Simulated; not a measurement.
**CBrCl3: density, localisation and related maps**

```yaml
atoms:
  - { symbol: C, position_ang: [-0.3037, 0.0688, 0.4608] }
  - { symbol: Br, position_ang: [-0.2653, -1.0547, -3.2627] }
  - { symbol: Cl, position_ang: [0.9179, -0.7577, 1.3133] }
  - { symbol: Cl, position_ang: [-0.0610, 0.4899, -1.1141] }
  - { symbol: Cl, position_ang: [-1.8902, -0.0478, 1.0702] }
```

Geometry: r2SCAN-D4/def2-SVP.

Method: isolated molecule in a Gaussian basis; Kohn-Sham density functional theory, functional PBE0.

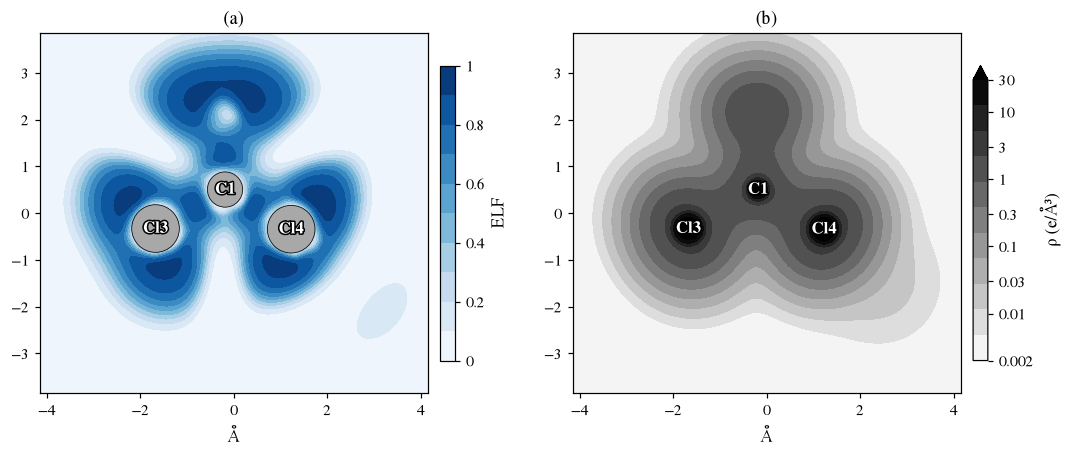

Figure 1. (a) electron localisation function; (b) electron density on the plane of atoms Cl3, C1 and Cl4. Grey discs cover the atomic cores in the ELF map.

Read the bonding off the picture.

Answer.
- The section cuts through C and Cl sites.
- C–Cl (1.65 Å): the density is about 1.7 e/Å³ at the midpoint; the ELF peaks at about 0.85 between the atoms; a covalent bond.
- C–Cl (1.70 Å): the density is about 1.5 e/Å³ at the midpoint; the ELF peaks at about 0.90 between the atoms, as expected for a covalent bond.
- The ELF also peaks beside Cl3, Cl4 and Cl5, away from the bonds: lone-pair regions.

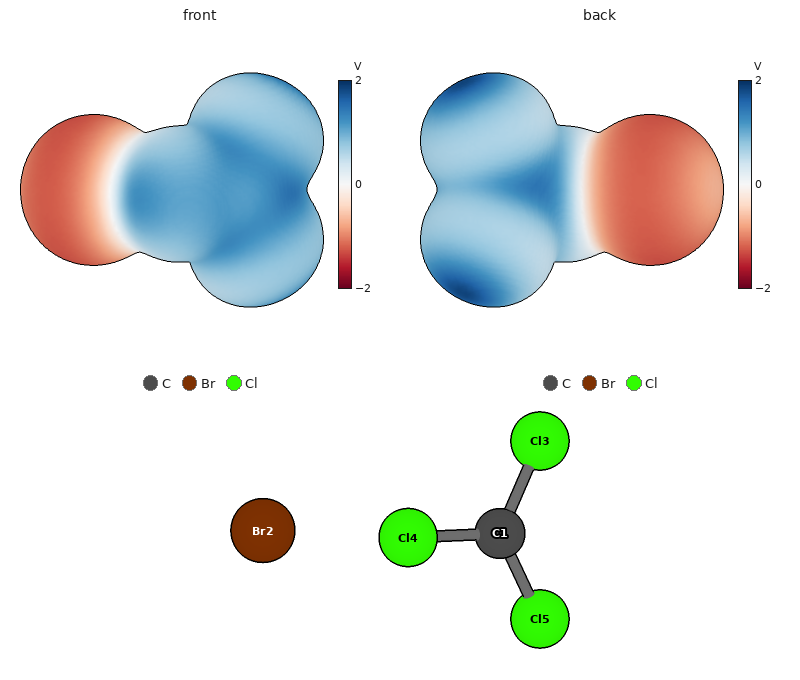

Figure 2. The molecular electrostatic potential painted on the density surface at 0.002 e/bohr³, seen from the front and from behind; the colour scale runs from red (negative) to blue (positive). The bare structure is drawn below in the same view.

Where is the surface potential most negative and most positive?

Answer. The most negative region (about −1.3 V, or −30 kcal/mol for a unit charge) lies over Br2, the most positive (about +1.8 V, or +42 kcal/mol for a unit charge) over Cl3 and Cl5. Cl3 shows a σ-hole: about +1.8 V, or +42 kcal/mol for a unit charge at the tip opposite its bond, against about +0.7 V, or +16 kcal/mol for a unit charge on its flanks. Cl5 shows a σ-hole: about +1.8 V, or +42 kcal/mol for a unit charge at the tip opposite its bond, against about +0.6 V, or +14 kcal/mol for a unit charge on its flanks.

How polar is the molecule by this calculation?

Answer. Its dipole moment is 5.67 D.

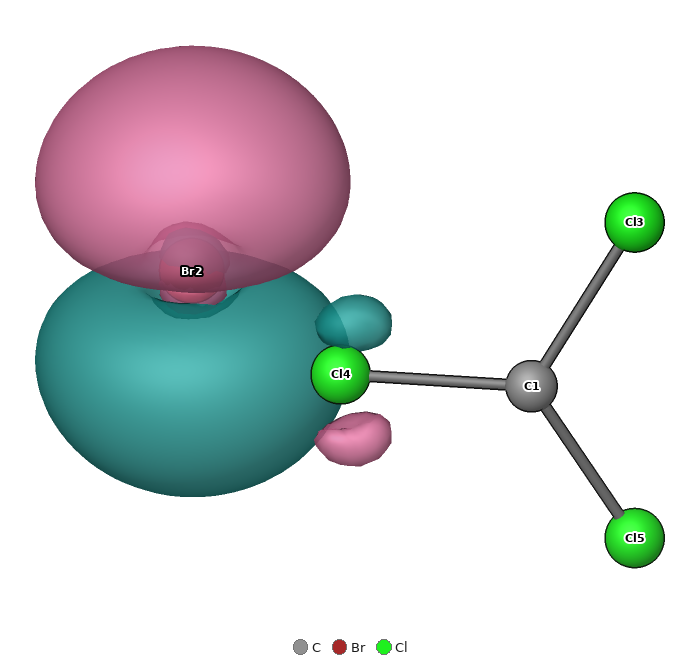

Figure 3. The HOMO−1 at ±0.1 Å⁻³ᐟ² (teal and pink are the two phases), seen at a tilt.

Where does this orbital lie, and at what energy?

Answer. It lies mainly on Br2 (about 95 %); largely a lone pair of Br2. Its energy is −7.27 eV.

Run time: the run behind this (5 atoms in its input) took 20 s of wall time on one thread of Arm Neoverse V2. Command: `dft run input.yaml --threads 1 --pin off --max-ram 2610MiB --events-out events.jsonl --progress --plain --runs-dir runs`. The host was shared, and the program was a development build.
